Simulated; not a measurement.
**C2H6O2: atomisation energy in Python**

Aim: an atomisation energy, for C2H6O2, run from a script.

All numbers are computed with an electronic-structure code, driven from Python. Level of theory: CAM-B3LYP/6-31G.

## Step 1: The structure

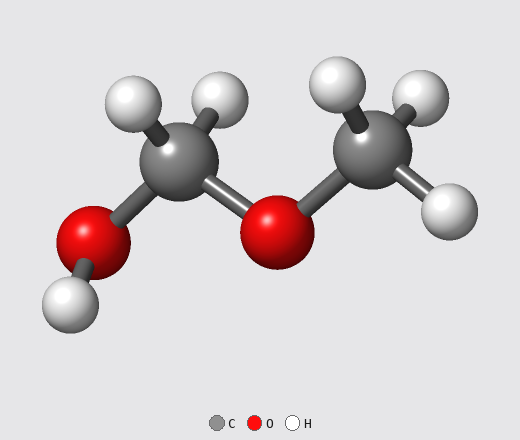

The starting structure, viewed from a chosen angle; carbon grey, oxygen red, hydrogen white.

No structure file is read: the coordinates are typed or built in the script.

## Step 2: The script

tae.py reads:

```python
# -*- coding: utf-8 -*-
"""Energy to split C2H6O2 into its atoms."""

from collections import Counter

import dft as az
from ase import Atoms


def energy(molecule, charge=0, unpaired=0):
    calc = (
        molecule.calculation()
        .basis(gaussian="6-31G")
        .functional("CAM-B3LYP")
        .accuracy("medium")
        .scf(lower_state_search="light")
    )
    if charge:
        calc = calc.charge(charge)
    if unpaired:
        calc = calc.spin("collinear", total=unpaired)
    return calc.run().report["free_energy_ev"]

atoms = Atoms(["C", "O", "C", "O", "H", "H", "H", "H", "H", "H"], positions=[
    (-0.0266, 1.2669, -0.5141),
    (-0.4192, 0.3445, 0.4587),
    (0.2148, -0.8796, 0.2155),
    (0.0144, -1.7427, 1.292),
    (-0.3609, 0.9541, -1.5395),
    (-0.6216, 2.2495, -0.3104),
    (1.0243, 1.5299, -0.4937),
    (1.3709, -0.7212, 0.1972),
    (-0.0854, -1.3154, -0.6675),
    (-1.0277, -1.7372, 1.3648),
])
c2h6o2 = az.Crystal.molecule_from_ase(atoms)

# Hund ground states
unpaired = {"C": 2, "O": 2, "H": 1}
counts = Counter(site.symbol for site in c2h6o2.cartesian_sites)
atom_energy = {s: energy(az.Crystal.molecule().atom(s, (0, 0, 0)), 0, unpaired[s]) for s in counts}
whole = energy(c2h6o2, 0, 0)
for s, e in atom_energy.items():
    print(f"{s:2s} x{counts[s]}  {e:14.5f} eV")
print(f"C2H6O2: {whole:.5f} eV")
split = sum(counts[s] * e for s, e in atom_energy.items()) - whole
print(f"atomisation energy (no zero-point term): {split:.3f} eV, {split / sum(counts.values()):.3f} eV an atom")
```

## Step 3: The calls as engine input

The engine receives this input (first run):

```yaml
crystal:
  periodic: [false, false, false]
  atoms:
    - { symbol: C, position_ang: [0.0, 0.0, 0.0] }
accuracy: medium
basis:
  gaussian:
    orbitals: "6-31G"
hamiltonian:
  xc: cam_b3lyp
magnetization:
  spin_polarized: true
  initial_magnetization: 2.0
scf:
  lower_state_search: light
```

## Step 4: The run

Run with:

```console
$ python tae.py
```

Output:

```text
C  x2     -1029.15841 eV
O  x2     -2041.80490 eV
H  x6       -13.51936 eV
C2H6O2: -6259.70037 eV
atomisation energy (no zero-point term): 36.658 eV, 3.666 eV an atom
```

It took 1.9 s on 1 thread of Intel Xeon 6975P-C (Granite Rapids), shared host; peak memory 0.19 GiB.

## Step 5: What changed from run to run

The engine's inputs for the other runs:

Run 2, against run 1:

```diff
@@ -4 +4 @@
-    - { symbol: C, position_ang: [0.0, 0.0, 0.0] }
+    - { symbol: O, position_ang: [0.0, 0.0, 0.0] }
```

Run 3, against run 1:

```diff
@@ -4 +4 @@
-    - { symbol: C, position_ang: [0.0, 0.0, 0.0] }
+    - { symbol: H, position_ang: [0.0, 0.0, 0.0] }
@@ -13 +13 @@
-  initial_magnetization: 2.0
+  initial_magnetization: 1.0
```

Run 4, against run 1:

```diff
@@ -4 +4,10 @@
-    - { symbol: C, position_ang: [0.0, 0.0, 0.0] }
+    - { symbol: C, position_ang: [-0.0266, 1.2669, -0.5141] }
+    - { symbol: O, position_ang: [-0.4192, 0.3445, 0.4587] }
+    - { symbol: C, position_ang: [0.2148, -0.8796, 0.2155] }
+    - { symbol: O, position_ang: [0.0144, -1.7427, 1.292] }
+    - { symbol: H, position_ang: [-0.3609, 0.9541, -1.5395] }
+    - { symbol: H, position_ang: [-0.6216, 2.2495, -0.3104] }
+    - { symbol: H, position_ang: [1.0243, 1.5299, -0.4937] }
+    - { symbol: H, position_ang: [1.3709, -0.7212, 0.1972] }
+    - { symbol: H, position_ang: [-0.0854, -1.3154, -0.6675] }
+    - { symbol: H, position_ang: [-1.0277, -1.7372, 1.3648] }
@@ -11,3 +19,0 @@
-magnetization:
-  spin_polarized: true
-  initial_magnetization: 2.0
```

Lines on the test bed's own set-up are left out of the output.

A comment line of the script is reworded here; the code is as run.

## Step 6: What each run gave

One row for each of the 4 runs:

```tsv
run	system	unpaired or total moment	energy (eV)	<S²>	SCF cycles	CPU time (s)
1	C	2	-1029.1584	2.00	10	0.09
2	O	2	-2041.8049	2.00	12	0.08
3	H	1	-13.5194	0.75	8	0.04
4	C2H6O2	not set	-6259.7004	0.00	15	1.2
```

Totals carry meaning only in balanced differences at one level of theory.

## Step 7: What came out

| quantity | value |
| --- | --- |
| atomisation energy, no zero point | 36.658 eV |
| runs compared | 4 |

**Reading.** Zero-point motion and spin-orbit terms of the atoms are left out, and both would lower it. 36.658 eV from the electronic energies, without the zero-point term. The geometry is a force-field or estimated start, not a minimum of this method, and the basis set is short of its limit. All parts are taken at fixed geometry, without zero-point energy.
